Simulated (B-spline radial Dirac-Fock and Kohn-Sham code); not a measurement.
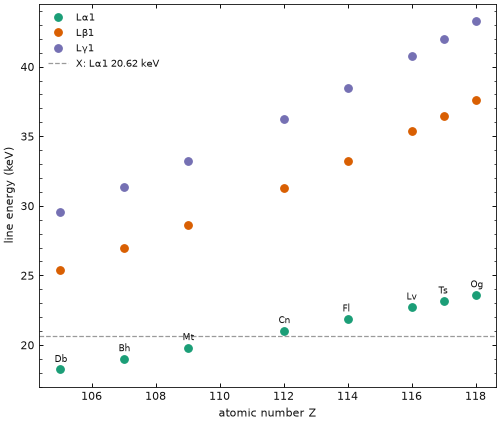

A Moseley plot: X-ray line energies of free neutral atoms against atomic number. Method: Dirac–Fock ΔSCF (average of configuration, Fermi nucleus, Breit and QED terms, no correlation) (computed with a B-spline radial code).

The dashed line marks the Lα1 energy of an element X that is left out of the plot. Which element is it?

Roentgenium, Z = 111: Lα1 = 20.62 keV falls between Mt (19.81 keV) and Cn (21.03 keV), and √E is nearly linear in Z.
